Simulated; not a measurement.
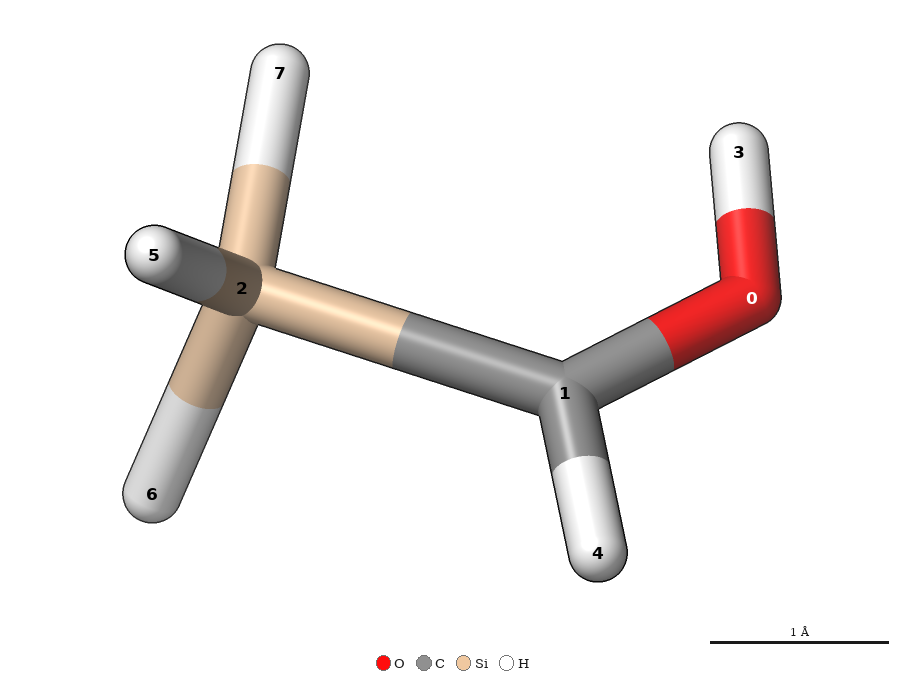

Starting geometry of the run. Atoms are numbered from 0, in the order of the input.

Input:

```yaml
crystal:
  periodic: [false, false, false]
  atoms:
    - {symbol: O, position_ang: [-1.217730, 0.201190, -1.299200]}
    - {symbol: C, position_ang: [-0.202310, 0.566430, -0.678800]}
    - {symbol: Si, position_ang: [0.625780, -0.314410, 0.853340]}
    - {symbol: H, position_ang: [-1.669690, -0.620610, -0.996330]}
    - {symbol: H, position_ang: [0.223820, 1.487600, -1.090430]}
    - {symbol: H, position_ang: [0.554220, 0.752570, 1.844490]}
    - {symbol: H, position_ang: [1.941930, -0.610260, 0.297900]}
    - {symbol: H, position_ang: [-0.256030, -1.462510, 1.069020]}
basis:
  gaussian: {orbitals: def2-TZVP}
total_charge: 1
hamiltonian: {xc: pbe0, dispersion: d4}
relax: {f_tol: 0.005, max_steps: 200}
```

It was started with:

```sh
dft run in.yaml --threads 2 --pin off --events-out ev --progress --plain --max-ram 4352MiB
```

What the program printed (its end):

```
819 factors; their error is unknown
mean field -11028.62360325 eV, -405.2944419499 hartree, gradient 2.5e-5 eV, S^2 0.000000; 1 other end points of the search recorded, 0 dependent functions left out
the calculation of the forces begins
reference -11028.62363248 eV, -405.2944430240 hartree; 16, 16 occupied and 113, 113 virtual orbitals, 819 factors
Total energy: -11028.70023493 eV, -405.2972581121 hartree
Atom 0 at    -1.231114     0.207965    -1.311975 Å, force     0.002375     0.002707     0.000494 eV/Å
Atom 1 at    -0.203061     0.572095    -0.686851 Å, force     0.001336    -0.001875     0.001325 eV/Å
Atom 2 at     0.608136    -0.312169     0.832087 Å, force     0.000809     0.002377     0.000589 eV/Å
Atom 3 at    -1.646665    -0.611456    -0.974633 Å, force    -0.001793    -0.001373     0.000395 eV/Å
Atom 4 at     0.209374     1.492620    -1.115616 Å, force    -0.001865     0.000553    -0.002932 eV/Å
Atom 5 at     0.564042     0.747375     1.862370 Å, force    -0.000259    -0.001055     0.000485 eV/Å
Atom 6 at     1.961817    -0.614781     0.319733 Å, force    -0.000019    -0.000279     0.000345 eV/Å
Atom 7 at    -0.262541    -1.481649     1.074875 Å, force    -0.000585    -0.001055    -0.000701 eV/Å
Dipole moment:    -0.130657    -0.028428    -0.094807 e Å
```

Cost: the PBE0-D4/def2-TZVP relaxation behind this (8 atoms in its input) took 7.5 s on 2 threads of AMD EPYC 9R45. The host was shared, so the time is rough. The program was a development build.
